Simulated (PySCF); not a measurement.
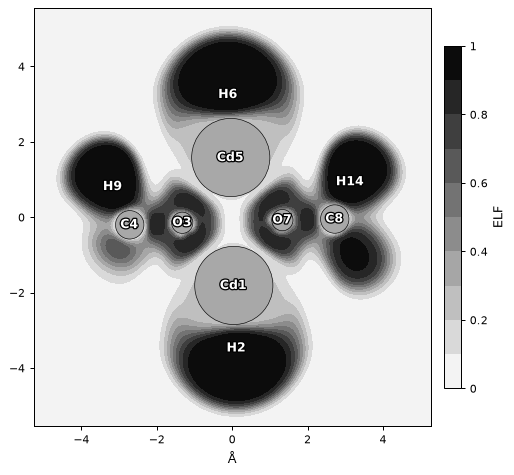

The picture shows: C2H8Cd2O2 ((HCd-mu-OMe)2). ELF on the plane of atoms O3, Cd5 and O7. Grey discs cover the atomic cores.

Geometry: PBE0-D3(BJ)/def2-SVP; core potentials replace the inner electrons of Cd.

Level of theory: CAM-B3LYP/def2-SVPD, SCF density, gas phase, scalar-relativistic core potentials on the heavy atoms (PySCF).

```xyz
14

Cd    0.4000   -0.4550    1.5812
H     0.8339   -0.9250    3.1209
O    -1.2613   -0.3653    0.2141
C    -2.5789   -0.7495    0.4607
Cd   -0.4105    0.4757   -1.5810
H    -0.8334    0.9141   -3.1324
O     1.2412    0.4248   -0.2027
C     2.5785    0.7343   -0.4478
H    -3.2348   -0.5364   -0.4038
H    -2.6665   -1.8342    0.6685
H    -3.0139   -0.2171    1.3292
H     3.1947   -0.1683   -0.6330
H     3.0395    1.2712    0.4033
H     2.6920    1.3868   -1.3338
```

**Read the bonding off the picture.**

The section cuts through Cd, H, O and C sites. C–O (1.39 Å): the ELF peaks at about 0.90 between the atoms; a shared but strongly polarised pair. Cd–O (2.15 Å): the ELF peaks at about 0.85 in the valence shell of O, 0.6 Å from its nucleus, and drops to about 0.10 between the two atoms. C–H (1.11 Å): the ELF climbs to about 1 towards the hydrogen, as it does in any bond to H: an ordinary covalent bond to hydrogen. Cd–H (1.67 Å): the ELF climbs to about 1 towards the hydrogen.

Run time: the TDDFT CAM-B3LYP/def2-SVPD run behind this (14 atoms in its input) took 4.5 min of wall time on one thread of Arm Neoverse V1, with a peak memory of 1.4 GiB. The host was shared with other jobs, which can slow a run.
